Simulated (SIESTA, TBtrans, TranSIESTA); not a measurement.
# two Au(100) faces with their outer planes 2.6 Å apart: electron transport, first of a series, part 2 of 4

Aim: the trend of the conductance over a series that starts from two Au(100) faces with their outer planes 2.6 Å apart. The current runs along the third cell vector; the first and last atoms are layers of the leads.

SIESTA 5.4.2, TranSIESTA 5.4.2 and TBtrans 5.4.2; PBEsol, numerical atomic orbitals (DZP), PseudoDojo norm-conserving files converted to PSML; Green functions with half-infinite leads (the session's first sound run).

So far. Step 2 (The electrode): SIESTA lists orbital radii in bohr. The longest on the lead's atoms, 6.08 bohr, is 3.22 Å, so two such orbitals overlap up to 6.44 Å; the nearest atoms of layers two apart are 10.63 Å apart. The projectors of the pseudopotentials let the Hamiltonian reach a little farther than the overlap. Step 3 (The junction at zero bias, case gap 2.6 Å): The open region is not held to a fixed charge; it ends 0.0013 electron over neutrality, which is small.

## Step 4: Transmission at zero bias, case gap 2.6 Å

This step: PBEsol, numerical atomic orbitals (DZP), PseudoDojo norm-conserving files converted to PSML; open system by non-equilibrium Green functions (TBtrans 5.4.2).

T(E) comes from the Green function of the saved Hamiltonian with both leads attached, energy by energy.

TBT.fdf

```
TS.Voltage 0 eV
%block TBT.k
  18 0 0 0.0
  0 18 0 0.0
  0 0 1 0.0
%endblock TBT.k
%block TBT.Contour.line
  from -1.02 eV to 1.02 eV
  delta 0.04 eV
  method mid-rule
%endblock TBT.Contour.line
TBT.T.Bulk true
TBT.DOS.Gf true
TBT.T.Eig 0
TBT.Elecs.Eta 0.0001 eV
%include DEV.fdf
```

Launch:

```sh
OMP_NUM_THREADS=1 mpirun -n 4 tbtrans TBT.fdf > s0.tbt0.out
```

Output:

```text
[set-up: chosen lines alone; mixer, timer, moment and ruler lines and repeats of a warning are left out throughout]
                           *  WELCOME TO TBtrans  *
reinit: Reading from file TBT.fdf
reinit: System Label: DEV
tbt: Number of transport k-points = 164
tbt: Electronic temperature (reference)             =  300.0000 K
tbt: No applied bias
tbt:           >> Electrodes <<
tbt: >> Left
tbt:   Chemical shift                               =    0.000000 eV
tbt:   Electronic temperature                       =  300.000000 K
tbt:   Electrode self-energy imaginary Eta          =  0.1000E-03 eV
tbt: >> Right
tbt:   Chemical shift                               =    0.000000 eV
tbt:   Electronic temperature                       =  300.000000 K
tbt:   Electrode self-energy imaginary Eta          =  0.1000E-03 eV
ts:              >> TBtrans contour <<
 Left principal cell is perfect!
 Right principal cell is perfect!
Region (4): [A]-device
  [ 5 -- 8 ]
  [ 1 -- 4 ]
  [ 5 -- 6 ]
  [ 9 -- 12 ]
  [ 7 -- 8 ]
Region (3): [TRI] device region
tbt: [memory] sum of electrode and sparse: 3.455 MB
tbt: Estimated file size of DEV.TBT.nc: 7.379 MB
[...]
Currents (ensure entire Fermi function window):
Left -> Right, V [V] / I [A]:  0.00000     V /  0.00000     A
Left -> Right, V [V] / P [W]:  0.00000     V /  0.00000     W
```

Elapsed: 1.7 min, on 4 MPI ranks of Arm Neoverse V1, shared host; peak memory 0.17 GiB.

This step gave:

* transmission at the Fermi level: 0.8024
* open channels of the lead: 0.9287
* conductance: 0.8030 G₀
* conductance per area: 7.16e14 S/m²
* thermopower: -0.9714 μV/K

One spin. Transmission against energy, zero at the Fermi level:

```
energy (eV)  transmission
     -1.000         0.684
     -0.800         0.717
     -0.600         0.759
     -0.400         0.779
     -0.200         0.788
      0.000         0.802
      0.200         0.831
      0.400         0.847
      0.600         0.868
      0.640         0.871
      0.800         0.852
      1.000         0.879
```

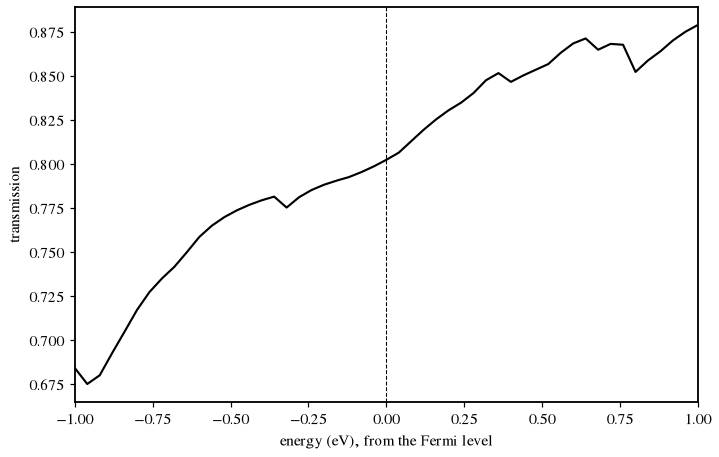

Transmission against energy.

At the mean Fermi level; k in fractions of b1, b2. Transmission by k, the first 40 of 164 rows:

```
      k1       k2    weight         t
 -0.4444        0  0.006173    0.9529
 -0.3889        0  0.006173    0.9532
 -0.3333        0  0.006173    0.9612
 -0.2778        0  0.006173    0.9725
 -0.2222        0  0.006173    0.9841
 -0.1667        0  0.006173    0.9936
 -0.1111        0  0.006173    0.9992
-0.05556        0  0.006173    0.9993
       0        0  0.003086    0.9966
     0.5        0  0.003086  1.63e-10
 -0.4444  0.05556  0.006173    0.9396
 -0.3889  0.05556  0.006173    0.9453
 -0.3333  0.05556  0.006173    0.9542
 -0.2778  0.05556  0.006173    0.9663
 -0.2222  0.05556  0.006173     0.979
 -0.1667  0.05556  0.006173    0.9901
 -0.1111  0.05556  0.006173    0.9976
-0.05556  0.05556  0.006173         1
       0  0.05556  0.006173    0.9993
 0.05556  0.05556  0.006173         1
  0.1111  0.05556  0.006173    0.9976
  0.1667  0.05556  0.006173    0.9901
  0.2222  0.05556  0.006173     0.979
  0.2778  0.05556  0.006173    0.9663
  0.3333  0.05556  0.006173    0.9542
  0.3889  0.05556  0.006173    0.9453
  0.4444  0.05556  0.006173    0.9396
     0.5  0.05556  0.006173  8.39e-10
 -0.4444   0.1111  0.006173    0.9042
 -0.3889   0.1111  0.006173    0.9225
 -0.3333   0.1111  0.006173    0.9332
 -0.2778   0.1111  0.006173    0.9469
 -0.2222   0.1111  0.006173    0.9628
 -0.1667   0.1111  0.006173    0.9783
 -0.1111   0.1111  0.006173    0.9907
-0.05556   0.1111  0.006173    0.9976
       0   0.1111  0.006173    0.9992
 0.05556   0.1111  0.006173    0.9976
  0.1111   0.1111  0.006173    0.9907
  0.1667   0.1111  0.006173    0.9783
```

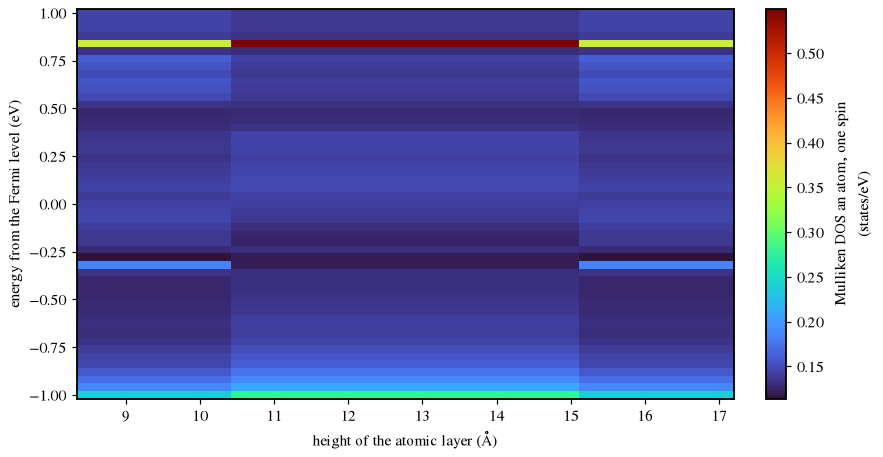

Mulliken DOS an atom, one spin over height of the atomic layer and energy from the Fermi level.

One spin. The open channels of the lead by energy, zero at the Fermi level:

```
energy (eV)  open channels of the lead
     -1.000                      0.756
     -0.920                      0.805
     -0.800                      0.830
     -0.720                      0.830
     -0.600                      0.867
     -0.520                      0.867
     -0.400                      0.867
     -0.320                      0.879
     -0.200                      0.904
     -0.120                      0.929
      0.000                      0.929
      0.120                      0.953
      0.200                      0.953
      0.320                      0.990
      0.400                      0.990
      0.480                      0.966
      0.600                       1.03
      0.720                       1.03
      0.800                       1.00
      0.880                       1.03
      1.000                       1.03
```

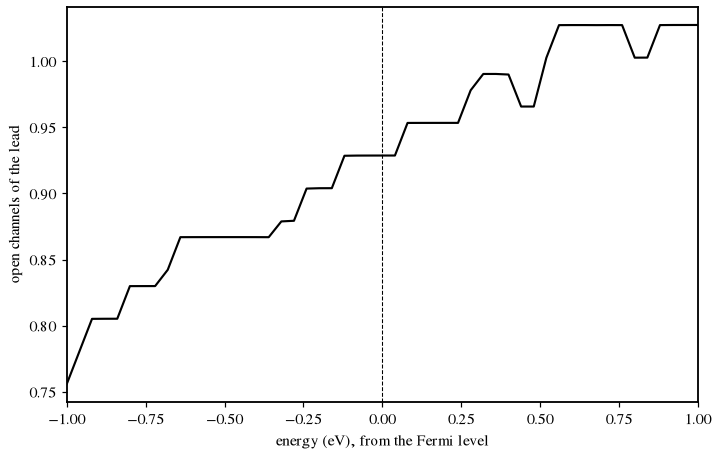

Open channels of the lead, plotted against energy.

One spin; device region. Density of states, device against energy, zero at the Fermi level; read off at these points:

```
energy (eV)  density of states, device (states/eV)
     -1.000                                   1.04
     -0.880                                  0.662
     -0.760                                  0.576
     -0.640                                  0.545
     -0.520                                  0.526
     -0.400                                  0.516
     -0.280                                  0.471
     -0.160                                  0.529
     -0.040                                  0.566
      0.000                                  0.565
      0.040                                  0.560
      0.160                                  0.571
      0.280                                  0.560
      0.400                                  0.526
      0.520                                  0.530
      0.640                                  0.591
      0.760                                  0.604
      0.840                                   1.82
      0.880                                  0.546
      1.000                                  0.564
```

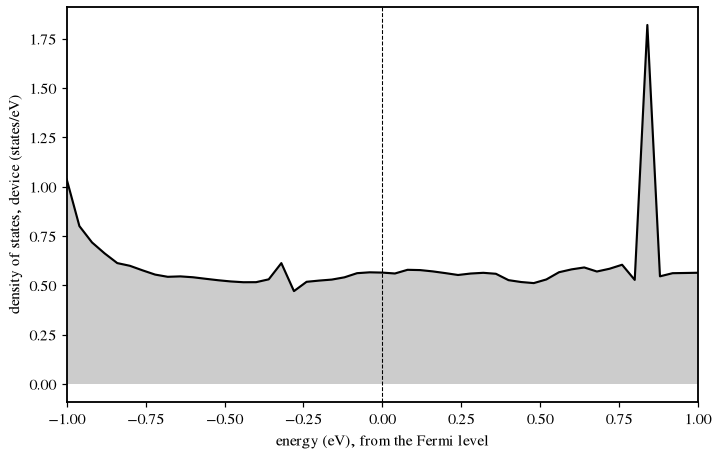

Density of states, device against energy.

The conductance is 0.803 G0. By hand: With G0 = 2e²/h = 77.48 µS, G = 0.803 × 77.48 µS = 62.2 µS, a resistance of 16.1 kΩ a cell. Mott's formula S = −(π²k²T/3e) d ln T/dE has the factor 7.33 µV/K × eV at 300 K; T(−0.05 eV) = 0.7979 and T(+0.05 eV) = 0.8081 give a slope of 0.127 per eV and S ≈ -0.934 µV/K, against -0.971 from the full integral. Per area that is a resistance of 0.00140 Ω µm², or 0.192 fΩ m² once the contact resistance of the lead's 0.9309 channels (thermal mean) is taken off.

## Step 5: The junction at zero bias, case gap 3.1 Å

This step: PBEsol, numerical atomic orbitals (DZP), PseudoDojo norm-conserving files converted to PSML; open system by non-equilibrium Green functions (TranSIESTA 5.4.2).

Changed here: gap 3.1 Å.

DEV.fdf

```
SystemLabel DEV
NumberOfAtoms 12
NumberOfSpecies 1
%block ChemicalSpeciesLabel
  1 79 Au
%endblock ChemicalSpeciesLabel
LatticeConstant 1.0 Ang
%block LatticeVectors
  2.948635 0.000000 0.000000
  0.000000 2.948635 0.000000
  0.000000 0.000000 26.035000
%endblock LatticeVectors
AtomicCoordinatesFormat Ang
%block AtomicCoordinatesAndAtomicSpecies
  0.000000 0.000000 1.042500 1
  1.474318 1.474318 3.127500 1
  0.000000 0.000000 5.212500 1
  1.474318 1.474318 7.297500 1
  0.000000 0.000000 9.382500 1
  1.474318 1.474318 11.467500 1
  0.000000 0.000000 14.567500 1
  1.474318 1.474318 16.652500 1
  0.000000 0.000000 18.737500 1
  1.474318 1.474318 20.822500 1
  0.000000 0.000000 22.907500 1
  1.474318 1.474318 24.992500 1
%endblock AtomicCoordinatesAndAtomicSpecies
XC.Functional GGA
XC.Authors PBEsol
PAO.BasisSize DZP
PAO.EnergyShift 0.01 Ry
PAO.SplitNorm 0.15
Mesh.Cutoff 300 Ry
ElectronicTemperature 300 K
Spin non-polarized
MaxSCFIterations 200
SCF.MustConverge true
SCF.DM.Tolerance 0.002
SCF.H.Tolerance 0.03 eV
TS.SCF.DM.Tolerance 0.0001
TS.SCF.H.Tolerance 2.205e-04 Ry
SCF.Mixer.Method Pulay
SCF.Mixer.Weight 0.05
SCF.Mixer.History 10
WriteMullikenPop 1
%block kgrid.MonkhorstPack
  10 0 0 0.0
  0 10 0 0.0
  0 0 2 0.0
%endblock kgrid.MonkhorstPack
%block TS.Elecs
  Left
  Right
%endblock TS.Elecs
%block TS.Elec.Left
  HS ELEC.TSHS
  DM-init bulk
  chemical-potential Left
  semi-inf-direction -A3
  electrode-position 1
  bulk true
  Eta 0.0001 eV
  Out-of-core true
  tbt.Out-of-core false
%endblock TS.Elec.Left
%block TS.Elec.Right
  HS ELEC.TSHS
  DM-init bulk
  chemical-potential Right
  semi-inf-direction +A3
  electrode-position end -1
  bulk true
  Eta 0.0001 eV
  Out-of-core true
  tbt.Out-of-core false
%endblock TS.Elec.Right
%block TS.ChemPots
  Left
  Right
%endblock TS.ChemPots
%block TS.ChemPot.Left
  mu V/2
  contour.eq
    begin
      C-Left
      T-Left
    end
%endblock TS.ChemPot.Left
%block TS.Contour.C-Left
  part circle
  from -130.0 eV + V/2 to -10 kT + V/2
  points 40
  method g-legendre
%endblock TS.Contour.C-Left
%block TS.Contour.T-Left
  part tail
  from prev to inf
  points 10
  method g-fermi
%endblock TS.Contour.T-Left
%block TS.ChemPot.Right
  mu -V/2
  contour.eq
    begin
      C-Right
      T-Right
    end
%endblock TS.ChemPot.Right
%block TS.Contour.C-Right
  part circle
  from -130.0 eV - V/2 to -10 kT - V/2
  points 40
  method g-legendre
%endblock TS.Contour.C-Right
%block TS.Contour.T-Right
  part tail
  from prev to inf
  points 10
  method g-fermi
%endblock TS.Contour.T-Right
TS.Elecs.Neglect.Principal true
TS.Contours.Eq.Pole 2.5 eV
%block TS.Contours.nEq
  neq
%endblock TS.Contours.nEq
%block TS.Contour.nEq.neq
  part line
  from -|V|/2 - 5 kT to |V|/2 + 5 kT
  delta 0.02 eV
  method mid-rule
%endblock TS.Contour.nEq.neq
Diag.ParallelOverK true
SaveElectrostaticPotential true
DM.UseSaveDM true
SolutionMethod transiesta
TS.Voltage 0 eV
TS.SCF.dQ.Converge false
TS.Contours.nEq.Eta 0.005 eV
```

Launch:

```sh
OMP_NUM_THREADS=1 mpirun -n 4 siesta DEV.fdf > s1.scf0.out
```

Output:

```text
[...]
initatomlists: Number of atoms, orbitals, and projectors:     12   228   300
siesta: k-grid: Number of k-points = 116
ts: Voltage                                         =    0.0000 Volts
Attempting to read DM, EDM from TSDE file... Failed...
Attempting to read DM from file... Failed...
InitMesh: MESH = 32 x 32 x 288 = 294912
[...]
iscf     Eharris(eV)        E_KS(eV)     FreeEng(eV)     dDmax    Ef(eV) dHmax(eV)
[...]
ts-scf:    7   -57857.738772   -57857.826477   -57857.826477  0.006764 -2.437812  0.231980
[...]
ts-scf:    9   -57857.839761   -57857.826530   -57857.826530  0.000287 -2.437812  0.005042
ts-q:    75.402    75.406     0.597    75.406     0.597  0.197E-02
ts-scf:   10   -57857.827037   -57857.826806   -57857.826806  0.000020 -2.437812  0.001094
[...]
SCF Convergence by DM+H criterion
max |DM_out - DM_in|         :     0.0000204435
max |H_out - H_in|      (eV) :     0.0010944003
     Q(TS) - Q(dev)          :     0.0019708068
SCF cycle converged after 10 iterations
Total charge                  [Q]  :    228.00197
Excess charge                [dQ]  :  1.97081E-03
siesta:         Total =  -48122.157704
siesta:         Fermi =      -2.437812
Job completed
```

Wall time 77 s (4 MPI ranks); peak memory 0.76 GiB.

The potential energy less E_F, planar mean oscillates, so the rows of the table below give means over windows of 2.08 Å about each position, cut where the curve ends. Its maxima inside the range that stand out by 2 % of the span (Å: eV): 2.1: -0.723, 4.2: -0.716, 6.2: -0.704, 8.3: -0.704, 10.4: -0.607, 13.0: 4.12, 15.6: -0.607, 17.7: -0.704, 19.8: -0.704, 21.9: -0.716, 24.0: -0.723. Its minima: 1.1: -25.4, 3.2: -25.4, 5.2: -25.4, 7.3: -25.4, 9.4: -25.4, 11.5: -25.3, 14.6: -25.3, 16.6: -25.4, 18.7: -25.4, 20.8: -25.4, 22.9: -25.4, 25.0: -25.4.

Electrostatic, planar mean. Potential energy less E_F, planar mean against z; means over each step:

```
z (Å)  potential energy less E_F, planar mean (eV)
 1.04                                        -11.8
 3.12                                        -11.8
 5.20                                        -11.7
 7.28                                        -11.7
 9.36                                        -11.7
11.44                                        -11.2
13.52                                        -3.58
15.60                                        -11.6
17.68                                        -11.7
19.76                                        -11.7
21.84                                        -11.7
23.92                                        -11.7
```

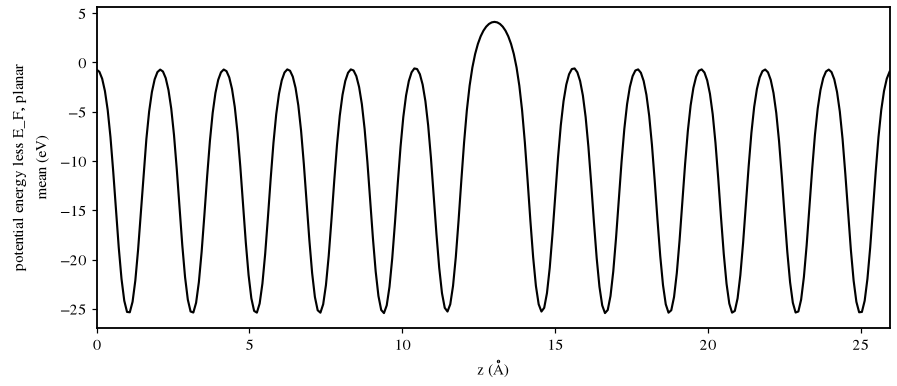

Potential energy less E_F, planar mean, plotted against z.

The open region is not held to a fixed charge; it ends 0.0020 electron over neutrality, which is small.

## Step 6: Transmission at zero bias, case gap 3.1 Å

This step: PBEsol, numerical atomic orbitals (DZP), PseudoDojo norm-conserving files converted to PSML; open system by non-equilibrium Green functions (TBtrans 5.4.2).

TBT.fdf is that of step 4.

Launch:

```sh
OMP_NUM_THREADS=1 mpirun -n 4 tbtrans TBT.fdf > s1.tbt0.out
```

Output:

```text
[set-up: chosen lines alone; mixer, timer, moment and ruler lines and repeats of a warning are left out throughout]
                           *  WELCOME TO TBtrans  *
reinit: Reading from file TBT.fdf
reinit: System Label: DEV
tbt: Number of transport k-points = 164
tbt: Electronic temperature (reference)             =  300.0000 K
tbt: No applied bias
tbt:           >> Electrodes <<
tbt: >> Left
tbt:   Chemical shift                               =    0.000000 eV
tbt:   Electronic temperature                       =  300.000000 K
[...]
tbt:   Chemical shift                               =    0.000000 eV
tbt:   Electronic temperature                       =  300.000000 K
tbt:   Electrode self-energy imaginary Eta          =  0.1000E-03 eV
ts:              >> TBtrans contour <<
 Left principal cell is perfect!
 Right principal cell is perfect!
Region (4): [A]-device
  [ 5 -- 8 ]
  [ 1 -- 4 ]
  [ 5 -- 6 ]
  [ 9 -- 12 ]
  [ 7 -- 8 ]
Region (3): [TRI] device region
tbt: [memory] sum of electrode and sparse: 3.397 MB
tbt: Estimated file size of DEV.TBT.nc: 7.379 MB
[...]
Currents (ensure entire Fermi function window):
Left -> Right, V [V] / I [A]:  0.00000     V /  0.00000     A
Left -> Right, V [V] / P [W]:  0.00000     V /  0.00000     W
```

It took 1.7 min on 4 MPI ranks; peak memory 0.18 GiB.

One spin. Table of transmission by energy, zero at the Fermi level:

```
energy (eV)  transmission
     -1.000         0.530
     -0.800         0.511
     -0.600         0.537
     -0.400         0.557
     -0.200         0.570
      0.000         0.583
      0.200         0.598
      0.400         0.614
      0.600         0.628
      0.800         0.622
      1.000         0.639
```

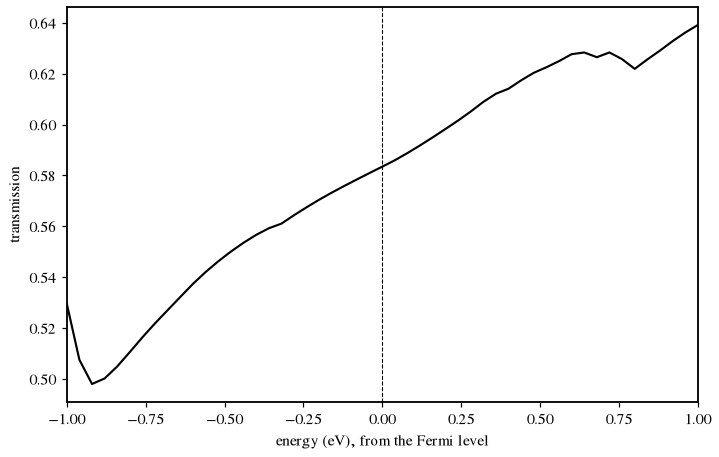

Transmission against energy.

The conductance is 0.584 G0, 27 % under that of the case gap 2.6 Å. Per area that is a resistance of 0.00192 Ω µm², or 0.718 fΩ m² once the contact resistance of the lead's 0.9309 channels (thermal mean) is taken off.

## Step 7: The junction at zero bias, case gap 3.6 Å

This step: PBEsol, numerical atomic orbitals (DZP), PseudoDojo norm-conserving files converted to PSML; open system by non-equilibrium Green functions (TranSIESTA 5.4.2).

Changed here: gap 3.6 Å.

DEV.fdf: that of step 5 with these lines changed.

```diff
@@ -10,3 +10,3 @@
   0.000000 2.948635 0.000000
-  0.000000 0.000000 26.035000
+  0.000000 0.000000 26.535000
 %endblock LatticeVectors
@@ -20,8 +20,8 @@
   1.474318 1.474318 11.467500 1
-  0.000000 0.000000 14.567500 1
-  1.474318 1.474318 16.652500 1
-  0.000000 0.000000 18.737500 1
-  1.474318 1.474318 20.822500 1
-  0.000000 0.000000 22.907500 1
-  1.474318 1.474318 24.992500 1
+  0.000000 0.000000 15.067500 1
+  1.474318 1.474318 17.152500 1
+  0.000000 0.000000 19.237500 1
+  1.474318 1.474318 21.322500 1
+  0.000000 0.000000 23.407500 1
+  1.474318 1.474318 25.492500 1
 %endblock AtomicCoordinatesAndAtomicSpecies
```

Launch:

```sh
OMP_NUM_THREADS=1 mpirun -n 4 siesta DEV.fdf > s2.scf0.out
```

Output:

```text
[...]
initatomlists: Number of atoms, orbitals, and projectors:     12   228   300
siesta: k-grid: Number of k-points = 116
ts: Voltage                                         =    0.0000 Volts
Attempting to read DM, EDM from TSDE file... Failed...
Attempting to read DM from file... Failed...
InitMesh: MESH = 32 x 32 x 288 = 294912
[...]
iscf     Eharris(eV)        E_KS(eV)     FreeEng(eV)     dDmax    Ef(eV) dHmax(eV)
[...]
ts-scf:    9   -57857.402510   -57857.398667   -57857.398667  0.000468 -2.453937  0.063349
[...]
ts-scf:   11   -57857.400927   -57857.402126   -57857.402126  0.000303 -2.453937  0.000688
ts-q:    75.401    75.406     0.597    75.406     0.597  0.148E-02
ts-scf:   12   -57857.403578   -57857.402833   -57857.402833  0.000014 -2.453937  0.002836
[...]
SCF Convergence by DM+H criterion
max |DM_out - DM_in|         :     0.0000144151
max |H_out - H_in|      (eV) :     0.0028355223
     Q(TS) - Q(dev)          :     0.0014837933
SCF cycle converged after 12 iterations
Total charge                  [Q]  :    228.00148
Excess charge                [dQ]  :  1.48379E-03
siesta:         Total =  -48121.733731
siesta:         Fermi =      -2.453937
Job completed
```

Wall time 80 s (4 MPI ranks); peak memory 0.76 GiB.

The potential energy less E_F, planar mean oscillates, so the rows of the table below give means over windows of 2.12 Å about each position, cut where the curve ends. Its maxima inside the range that stand out by 2 % of the span (Å: eV): 2.1: -0.739, 4.1: -0.715, 6.3: -0.690, 8.4: -0.738, 10.4: -0.588, 13.3: 4.62, 16.1: -0.588, 18.2: -0.738, 20.3: -0.690, 22.4: -0.715, 24.4: -0.739. Its minima: 1.0: -25.4, 3.1: -25.5, 5.3: -25.3, 7.3: -25.4, 9.4: -25.5, 11.4: -25.2, 15.1: -25.2, 17.1: -25.5, 19.3: -25.4, 21.3: -25.3, 23.4: -25.5, 25.5: -25.4.

Electrostatic, planar mean. Table of potential energy less E_F, planar mean by z; means over each step:

```
z (Å)  potential energy less E_F, planar mean (eV)
 1.06                                        -11.5
 3.18                                        -11.5
 5.30                                        -11.5
 7.42                                        -11.5
 9.54                                        -11.5
11.66                                        -10.6
13.78                                       -0.252
15.90                                        -11.8
18.02                                        -11.9
20.14                                        -11.9
22.26                                        -11.9
24.38                                        -11.9
```

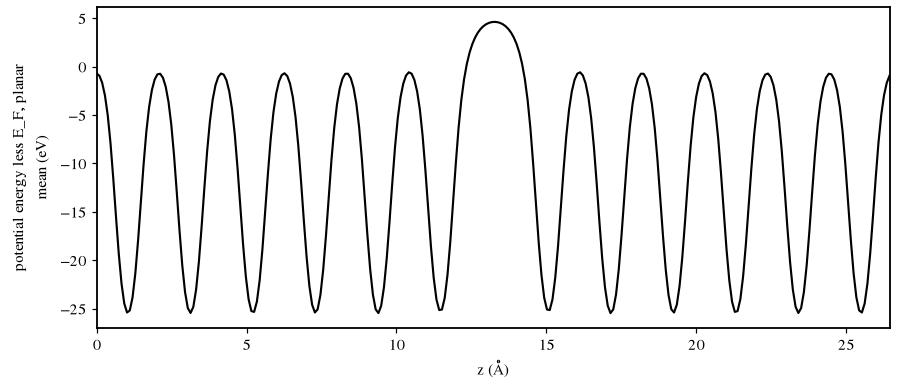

Potential energy less E_F, planar mean, plotted against z.

The open region is not held to a fixed charge; it ends 0.0015 electron over neutrality, which is small.

[end of part 2 of 4]

[Logs are printed without paths, hosts, clocks, repeated set-up lines and the standing remarks that a program may print on its own settings, such as how far it seeks lower states.]

[Hosts, paths, dates, database ids (printed as entryN), source tags and the programs' standing remarks are cut or masked in the printed files.]

[The hand estimate by Mott's formula is printed only where it lies within 25 % of the full integral.]
